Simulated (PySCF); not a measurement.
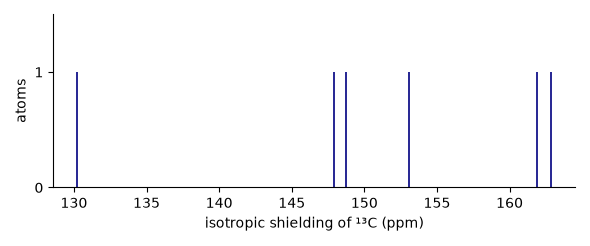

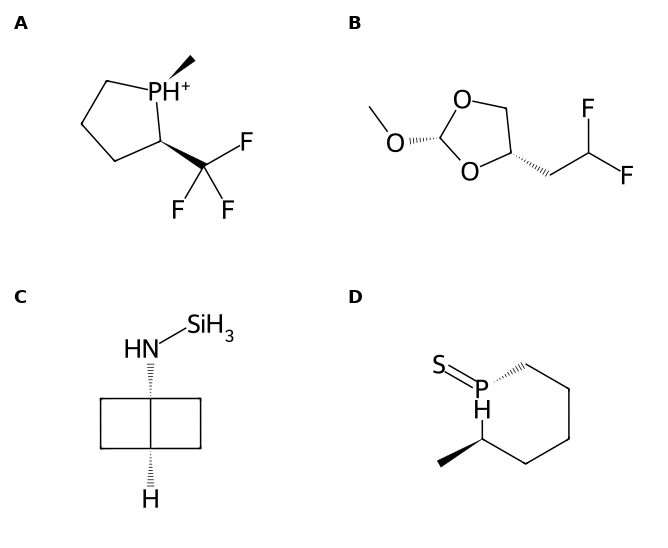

The sticks are computed shieldings of one of the molecules, for one fixed geometry (GFN2-xTB) with near-equal lines merged to their mean. Low shielding means a high chemical shift. Method: GIAO PBE0/pcSseg-1 NMR shielding, non-relativistic, gas phase (PySCF 2.14.0).

Which molecule gives this pattern?

Answer. C, `[SiH3]N[C@]12CC[C@H]1CC2`. Its 6 C atoms give lines at 130.2, 147.9, 148.7, 153.1, 161.9, 162.9 ppm.

The geometry is semi-empirical. Around P, Si such bond lengths and angles can be off by a tenth of an ångström or more and by several degrees, and values that hang on the shape move with them.

Time and hardware: 4 timed runs behind this (PBE0/pcSseg-1 NMR shielding; inputs of 21 atoms) needed 63 s to 1.8 min of wall time each, on one thread of Arm Neoverse N1. The hosts were shared with other jobs, which can slow a run.
